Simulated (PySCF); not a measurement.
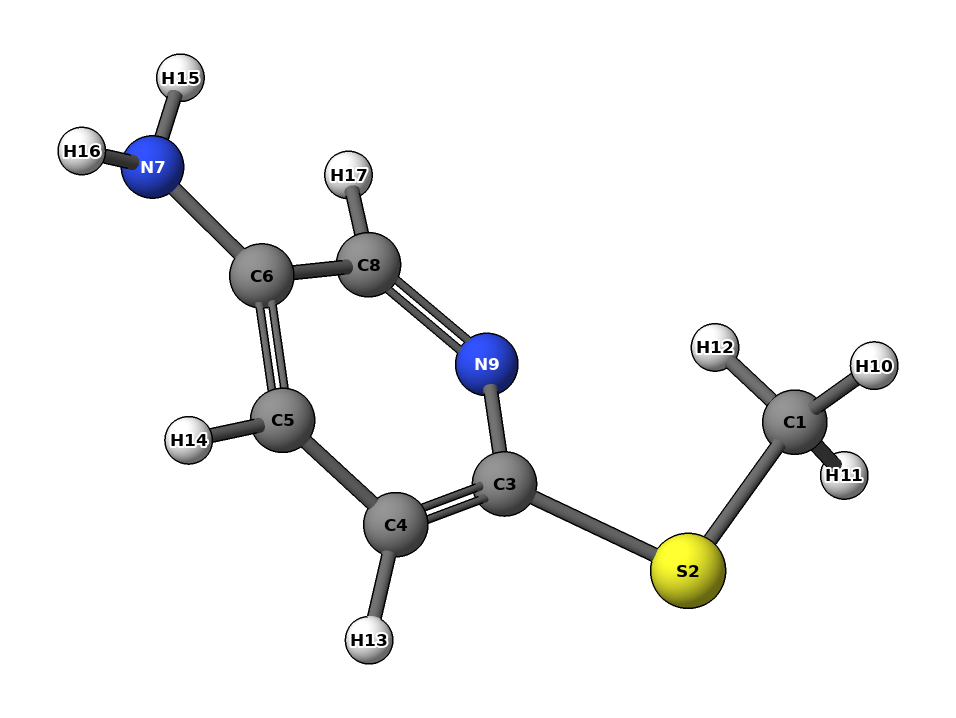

The questions are on isotropic NMR shieldings of the N atoms. Geometry: a frame of a GFN2-xTB molecular-dynamics simulation, not a minimum. Level of theory: GIAO PBE0/pcSseg-1 NMR shielding, non-relativistic, gas phase (PySCF 2.14.0).

Give the isotropic NMR shieldings of the N atoms atom by atom.

```json
{"atom": "N7", "σ (ppm)": "204.6"}
{"atom": "N9", "σ (ppm)": "−76.2"}
```

Cost: the PBE0/pcSseg-1 NMR shielding run behind this (17 atoms in its input) took 27 s (wall time) on one thread of Intel Xeon Platinum 8488C, with a peak memory of 0.95 GiB. The host was shared with other jobs.
